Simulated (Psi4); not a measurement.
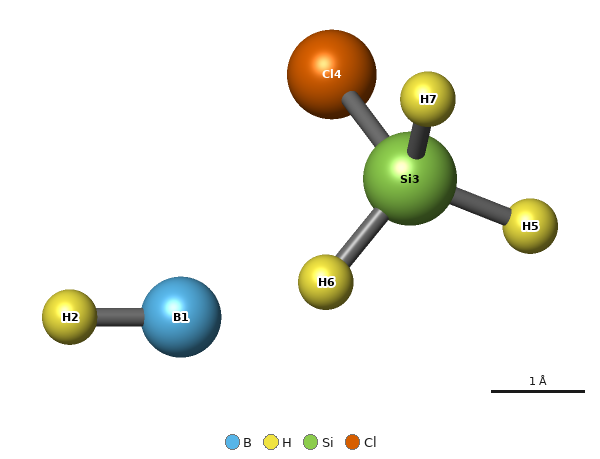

*The structure as given in the input (ball-and-stick view, seen at a tilt; atoms are numbered from 1 in the order of the input).*

Bond lengths as drawn: B–H 1.23 Å, Cl–Si 2.05 Å and H–Si 1.48 Å.

# Interaction calculation, with input and output: BSiH4Cl (part 1 of 2)

System: BSiH4Cl, SMILES [BH].[SiH3]Cl.
Method: B3LYP/def2-TZVPPD, RKS (Psi4 1.11).

Input (calc.dat)
```
memory 1.6 GB

molecule dimer {
  0 1
  B      0.000000     0.000000    -0.616200
  H      0.000000     0.000000     0.616200
  --
  0 1
  Si     2.256470     1.613780    -2.647900
  Cl     0.564820     2.659910    -2.137140
  H      2.088700     1.090540    -4.023000
  H      2.427690     0.498810    -1.688710
  H      3.415560     2.532980    -2.583200
  units angstrom
  symmetry c1
  no_reorient
  no_com
}

set {
  basis def2-TZVPPD
}

energy("b3lyp", bsse_type='vmfc')
```

Launch command:
```bash
psi4 -i calc.dat -o calc.out -n 1
```

Log
```
Psi4 1.11 release

  //>>>>>>>>>>>>>>>>>>>>>>>>>>>>>>>>>>>//
  //   ManyBody Setup: N-Body Levels 2 //
  //<<<<<<<<<<<<<<<<<<<<<<<<<<<<<<<<<<<//

    Model chemistry "(auto)" (§A):          5
        Number of 1-body computations:      4 (nocp: 2, cp: 2, vmfc_compute: 4)
        Number of 2-body computations:      1 (nocp: 1, cp: 1, vmfc_compute: 1)

    -----------------------------------------------------------------------
                               Psi4 1.11 release

    h
    h
    h

    -----------------------------------------------------------------------

    Memory:     1.5 GiB
    Threads:    1
                ecpint, einsums, f̶o̶r̶t̶e̶, gauxc, gcp, g̶d̶m̶a̶, geometric, g̶p̶u̶_̶d̶f̶c̶c̶,
                i̶n̶t̶e̶g̶r̶a̶t̶o̶r̶x̶x̶, i̶p̶i̶, libefp, m̶d̶i̶, m̶p̶2̶d̶, m̶r̶c̶c̶, ooo,
                o̶p̶e̶n̶f̶e̶r̶m̶i̶o̶n̶p̶s̶i̶4̶, pcmsolver, p̶s̶i̶4̶f̶o̶c̶k̶c̶i̶, p̶s̶i̶x̶a̶s̶,
                p̶y̶e̶i̶n̶s̶u̶m̶s̶, r̶e̶s̶p̶, s̶i̶m̶i̶n̶t̶, s̶n̶s̶m̶p̶2̶,
                v̶2̶r̶d̶m̶_̶c̶a̶s̶s̶c̶f̶

   => Loading Basis Set <=

    Name: DEF2-TZVPPD
    Role: ORBITAL
    Keyword: BASIS

         ---------------------------------------------------------
                                   SCF
                              RKS Reference
                        1 Threads,   1525 MiB Core
         ---------------------------------------------------------

  ==> Geometry <==

    Molecular point group: c1
    Full point group: C_inf_v

    Geometry (in Bohr), charge = 0, multiplicity = 1:

       Center              X                  Y                   Z               Mass
    ------------   -----------------  -----------------  -----------------  -----------------
         B            0.000000000000     0.000000000000    -1.164449238507    11.009305360000
         H            0.000000000000     0.000000000000     1.164449238507     1.007825032230

  Running in c1 symmetry.

  Rotational constants: A = ************  B =      3.69447  C =      3.69447 [cm^-1]
  Rotational constants: A = ************  B = 110757.47284  C = 110757.47284 [MHz]
  Nuclear repulsion =    2.146937725860136

  Charge       = 0
  Multiplicity = 1
  Electrons    = 6
  Nalpha       = 3
  Nbeta        = 3

  ==> Algorithm <==

  SCF Algorithm Type is DF.
  DIIS enabled.
  MOM disabled.
  Fractional occupation disabled.
  Guess Type is SAD.
  Energy threshold   = 1.00e-06
  Density threshold  = 1.00e-06
  Integral threshold = 1.00e-12

  ==> Primary Basis <==

  Basis Set: DEF2-TZVPPD
    Blend: DEF2-TZVPPD
    Number of shells: 20
    Number of basis functions: 54
    Number of Cartesian functions: 61
    Spherical Harmonics?: true
    Max angular momentum: 3

  ==> DFT Potential <==

   => LibXC <=

    Version 7.1.2

   => Composite Functional: B3LYP <=

    B3LYP Hyb-GGA Exchange-Correlation Functional

    Deriv               =              1
    GGA                 =           TRUE
    Meta                =          FALSE

    Exchange Hybrid     =           TRUE
    MP2 Hybrid          =          FALSE

   => Exchange Functionals <=

    0.0800   Slater exchange
    0.7200         Becke 88

   => Exact (HF) Exchange <=

    0.2000               HF

   => Correlation Functionals <=

    0.1900   Vosko, Wilk & Nusair (VWN5_RPA)
    0.8100   Lee, Yang & Parr

   => LibXC Density Thresholds  <==

    XC_HYB_GGA_XC_B3LYP:  1.00E-15

   => Molecular Quadrature <=

    Radial Scheme          =       TREUTLER
    Pruning Scheme         =           NONE
    Nuclear Scheme         =       TREUTLER

    Blocking Scheme        =         OCTREE
    BS radius alpha        =              1
    Pruning alpha          =              1
    Radial Points          =             75
    Spherical Points       =            302
    Total Points           =          44591
    Total Blocks           =            410
    Max Points             =            254
    Max Functions          =             54
    Weights Tolerance      =       1.00E-15

   => Loading Basis Set <=

    Name: (DEF2-TZVPPD AUX)
    Role: JKFIT
    Keyword: DF_BASIS_SCF

  ==> Integral Setup <==

  DFHelper Memory: AOs need 0.003 GiB; user supplied 1.049 GiB.
  SCF_SUBTYPE=INCORE selected. In-core MEM_DF algorithm will be used.
  Using in-core AOs.

  ==> MemDFJK: Density-Fitted J/K Matrices <==

    J tasked:                   Yes
    K tasked:                   Yes
    wK tasked:                   No
    Memory [MiB]:              1074
    Algorithm:                 Core
    Schwarz Cutoff:           1E-12
    Mask sparsity (%):       0.0000
    Fitting Condition:        1E-10

   => Auxiliary Basis Set <=

  Basis Set: (DEF2-TZVPPD AUX)
    Blend: DEF2-UNIVERSAL-JKFIT
    Number of shells: 31
    Number of basis functions: 93
    Number of Cartesian functions: 109
    Spherical Harmonics?: true
    Max angular momentum: 4

  Cached 100.0% of DFT collocation blocks in 0.068 [GiB].

  Minimum eigenvalue in the overlap matrix is 1.0245430704E-03.
  Reciprocal condition number of the overlap matrix is 2.0743038595E-04.
    Using symmetric orthogonalization.

  ==> Pre-Iterations <==

  SCF Guess: Superposition of Atomic Densities via on-the-fly atomic UHF (no occupation information).

   -------------------------
    Irrep   Nso     Nmo
   -------------------------
     A         54      54
   -------------------------
    Total      54      54
   -------------------------

  ==> Iterations <==

                           Total Energy        Delta E     RMS |[F,P]|

   @DF-RKS iter SAD:   -24.87607002539605   -2.48761e+01   0.00000e+00
   @DF-RKS iter   1:   -25.28402082192755   -4.07951e-01   2.53986e-03 ADIIS/DIIS
   @DF-RKS iter   2:   -25.29651232984569   -1.24915e-02   1.15196e-03 ADIIS/DIIS
   @DF-RKS iter   3:   -25.29970348642643   -3.19116e-03   1.50103e-04 ADIIS/DIIS
   @DF-RKS iter   4:   -25.29975786102248   -5.43746e-05   1.25450e-05 DIIS
   @DF-RKS iter   5:   -25.29975821488554   -3.53863e-07   1.11422e-06 DIIS
   @DF-RKS iter   6:   -25.29975821761084   -2.72530e-09   5.69565e-08 DIIS
  Energy and wave function converged.

  ==> Post-Iterations <==

   Electrons on quadrature grid:
      Ntotal   =    6.0000001084 ; deviation = 1.084e-07

    Orbital Energies [Eh]
    ---------------------

    Doubly Occupied:

       1A     -6.840403     2A     -0.487724     3A     -0.239886

    Virtual:

       4A     -0.096093     5A     -0.096093     6A      0.011091
       7A      0.077851     8A      0.108902     9A      0.118322
      10A      0.118322    11A      0.126058    12A      0.126058
      13A      0.147286    14A      0.147286    15A      0.195985
      16A      0.243663    17A      0.282889    18A      0.282889
      19A      0.339273    20A      0.471067    21A      0.519963
      22A      0.519963    23A      0.536380    24A      0.536380
      25A      0.739881    26A      0.883443    27A      0.883443
      28A      0.889075    29A      0.997278    30A      1.033461
      31A      1.033461    32A      1.372547    33A      1.680136
      34A      1.680136    35A      1.697225    36A      1.697225
      37A      1.870315    38A      1.870315    39A      1.872301
      40A      1.872301    41A      1.981043    42A      2.018108
      43A      2.018108    44A      2.443357    45A      2.879400
      46A      3.409194    47A      3.409198    48A      3.895441
      49A      3.895441    50A      4.172974    51A      4.172974
      52A      4.279034    53A      4.543017    54A     13.727483

    Final Occupation by Irrep:
              A
    DOCC [     3 ]
    NA   [     3 ]
    NB   [     3 ]

  @DF-RKS Final Energy:   -25.29975821761084

   => Energetics <=

    Nuclear Repulsion Energy =              2.1469377258601359
    One-Electron Energy =                 -37.2438930881562342
    Two-Electron Energy =                  13.2705349695594048
    DFT Exchange-Correlation Energy =      -3.4733378248741444
    Empirical Dispersion Energy =           0.0000000000000000
    VV10 Nonlocal Energy =                  0.0000000000000000
    Total Energy =                        -25.2997582176108367

Computation Completed

Properties will be evaluated at   0.000000,   0.000000,   0.000000 [a0]

Properties computed using the SCF density matrix

 Multipole Moments:

 ------------------------------------------------------------------------------------
     Multipole            Electronic (a.u.)      Nuclear  (a.u.)        Total (a.u.)
 ------------------------------------------------------------------------------------

 L = 1.  Multiply by 2.5417464519 to convert [e a0] to [Debye]
 Dipole X            :         -0.0000000            0.0000000           -0.0000000
 Dipole Y            :         -0.0000000            0.0000000           -0.0000000
 Dipole Z            :          5.2756537           -4.6577970            0.6178567
 Magnitude           :                                                    0.6178567

 ------------------------------------------------------------------------------------

	total time  =          2 seconds =       0.03 minutes

    Psi4 run time: 0:00:02.28

    -----------------------------------------------------------------------
                               Psi4 1.11 release

    h
    h
    h

    -----------------------------------------------------------------------

    Memory:     1.5 GiB
    Threads:    1
                ecpint, einsums, f̶o̶r̶t̶e̶, gauxc, gcp, g̶d̶m̶a̶, geometric, g̶p̶u̶_̶d̶f̶c̶c̶,
                i̶n̶t̶e̶g̶r̶a̶t̶o̶r̶x̶x̶, i̶p̶i̶, libefp, m̶d̶i̶, m̶p̶2̶d̶, m̶r̶c̶c̶, ooo,
                o̶p̶e̶n̶f̶e̶r̶m̶i̶o̶n̶p̶s̶i̶4̶, pcmsolver, p̶s̶i̶4̶f̶o̶c̶k̶c̶i̶, p̶s̶i̶x̶a̶s̶,
                p̶y̶e̶i̶n̶s̶u̶m̶s̶, r̶e̶s̶p̶, s̶i̶m̶i̶n̶t̶, s̶n̶s̶m̶p̶2̶,
                v̶2̶r̶d̶m̶_̶c̶a̶s̶s̶c̶f̶

  ==> Geometry <==

    Molecular point group: c1
    Full point group: C1

    Geometry (in Bohr), charge = 0, multiplicity = 1:

       Center              X                  Y                   Z               Mass
    ------------   -----------------  -----------------  -----------------  -----------------
         SI           4.264110310312     3.049602226741    -5.003805807600    27.976926534650
         CL           1.067355110181     5.026501418367    -4.038609291761    34.968852682000
         H            3.947070958244     2.060821928857    -7.602368202717     1.007825032230
         H            4.587669217513     0.942614288640    -3.191199405322     1.007825032230
         H            6.454472965069     4.786638481262    -4.881540527283     1.007825032230

  Running in c1 symmetry.

  Rotational constants: A =      0.22922  B =      0.02068  C =      0.01910 [cm^-1]
  Rotational constants: A =   6871.97294  B =    620.01793  C =    572.54714 [MHz]
  Nuclear repulsion =   86.337401122854331

  Charge       = 0
  Multiplicity = 1
  Electrons    = 34
  Nalpha       = 17
  Nbeta        = 17

  ==> Primary Basis <==

  Basis Set: DEF2-TZVPPD
    Blend: DEF2-TZVPPD
    Number of shells: 54
    Number of basis functions: 150
    Number of Cartesian functions: 167
    Spherical Harmonics?: true
    Max angular momentum: 3

   => Molecular Quadrature <=

    Radial Scheme          =       TREUTLER
    Pruning Scheme         =           NONE
    Nuclear Scheme         =       TREUTLER

    Blocking Scheme        =         OCTREE
    BS radius alpha        =              1
    Pruning alpha          =              1
    Radial Points          =             75
    Spherical Points       =            302
    Total Points           =         109908
    Total Blocks           =            885
    Max Points             =            256
    Max Functions          =            150
    Weights Tolerance      =       1.00E-15

  ==> Integral Setup <==

  DFHelper Memory: AOs need 0.057 GiB; user supplied 0.725 GiB.
  SCF_SUBTYPE=INCORE selected. In-core MEM_DF algorithm will be used.
  Using in-core AOs.

  ==> MemDFJK: Density-Fitted J/K Matrices <==

    J tasked:                   Yes
    K tasked:                   Yes
    wK tasked:                   No
    Memory [MiB]:               742
    Algorithm:                 Core
    Schwarz Cutoff:           1E-12
    Mask sparsity (%):       1.3067
    Fitting Condition:        1E-10

   => Auxiliary Basis Set <=

  Basis Set: (DEF2-TZVPPD AUX)
    Blend: DEF2-UNIVERSAL-JKFIT
    Number of shells: 94
    Number of basis functions: 310
    Number of Cartesian functions: 370
    Spherical Harmonics?: true
    Max angular momentum: 4

  Cached 100.0% of DFT collocation blocks in 0.393 [GiB].

  Minimum eigenvalue in the overlap matrix is 2.1571999171E-04.
  Reciprocal condition number of the overlap matrix is 2.9141675844E-05.
    Using symmetric orthogonalization.

  ==> Pre-Iterations <==

  SCF Guess: Superposition of Atomic Densities via on-the-fly atomic UHF (no occupation information).

   -------------------------
    Irrep   Nso     Nmo
   -------------------------
     A        150     150
   -------------------------
    Total     150     150
   -------------------------

  ==> Iterations <==

                           Total Energy        Delta E     RMS |[F,P]|

   @DF-RKS iter SAD:  -751.30914272393886   -7.51309e+02   0.00000e+00
   @DF-RKS iter   1:  -751.54615019716994   -2.37007e-01   2.75175e-03 ADIIS/DIIS
   @DF-RKS iter   2:  -751.56777937977347   -2.16292e-02   2.00178e-03 ADIIS/DIIS
   @DF-RKS iter   3:  -751.59825407783546   -3.04747e-02   2.86427e-04 ADIIS/DIIS
   @DF-RKS iter   4:  -751.59907218320518   -8.18105e-04   4.07293e-05 DIIS
   @DF-RKS iter   5:  -751.59908422518970   -1.20420e-05   1.66558e-05 DIIS
   @DF-RKS iter   6:  -751.59908765233251   -3.42714e-06   3.18523e-06 DIIS
   @DF-RKS iter   7:  -751.59908773263385   -8.03013e-08   3.32612e-07 DIIS
  Energy and wave function converged.

  ==> Post-Iterations <==

   Electrons on quadrature grid:
      Ntotal   =   34.0000007906 ; deviation = 7.906e-07

    Final Occupation by Irrep:
              A
    DOCC [    17 ]
    NA   [    17 ]
    NB   [    17 ]

  @DF-RKS Final Energy:  -751.59908773263385

   => Energetics <=

    Nuclear Repulsion Energy =             86.3374011228543310
    One-Electron Energy =               -1210.4166239890439556
    Two-Electron Energy =                 413.0376324674199395
    DFT Exchange-Correlation Energy =     -40.5574973338641911
    Empirical Dispersion Energy =           0.0000000000000000
    VV10 Nonlocal Energy =                  0.0000000000000000
    Total Energy =                       -751.5990877326338477

Computation Completed

Properties will be evaluated at   0.000000,   0.000000,   0.000000 [a0]

Properties computed using the SCF density matrix

 Multipole Moments:

 ------------------------------------------------------------------------------------
     Multipole            Electronic (a.u.)      Nuclear  (a.u.)        Total (a.u.)
 ------------------------------------------------------------------------------------

 L = 1.  Multiply by 2.5417464519 to convert [e a0] to [Debye]
 Dipole X            :        -92.4178488           92.8317944            0.4139455
 Dipole Y            :       -136.1909836          135.9350300           -0.2559536
 Dipole Z            :        154.2598570         -154.3847474           -0.1248904
 Magnitude           :                                                    0.5024548

 ------------------------------------------------------------------------------------

	total time  =          9 seconds =       0.15 minutes

    Psi4 run time: 0:00:08.51

    -----------------------------------------------------------------------
                               Psi4 1.11 release

    h
    h
    h

    -----------------------------------------------------------------------

    Memory:     1.5 GiB
    Threads:    1
                ecpint, einsums, f̶o̶r̶t̶e̶, gauxc, gcp, g̶d̶m̶a̶, geometric, g̶p̶u̶_̶d̶f̶c̶c̶,
                i̶n̶t̶e̶g̶r̶a̶t̶o̶r̶x̶x̶, i̶p̶i̶, libefp, m̶d̶i̶, m̶p̶2̶d̶, m̶r̶c̶c̶, ooo,
                o̶p̶e̶n̶f̶e̶r̶m̶i̶o̶n̶p̶s̶i̶4̶, pcmsolver, p̶s̶i̶4̶f̶o̶c̶k̶c̶i̶, p̶s̶i̶x̶a̶s̶,
                p̶y̶e̶i̶n̶s̶u̶m̶s̶, r̶e̶s̶p̶, s̶i̶m̶i̶n̶t̶, s̶n̶s̶m̶p̶2̶,
                v̶2̶r̶d̶m̶_̶c̶a̶s̶s̶c̶f̶

  ==> Geometry <==

    Molecular point group: c1
    Full point group: C1

    Geometry (in Bohr), charge = 0, multiplicity = 1:
```

The Psi4 run behind this (7 atoms in its input) needed 58 s of wall time on one thread of AMD EPYC 7R43 (Zen 3). The host was shared with other jobs.
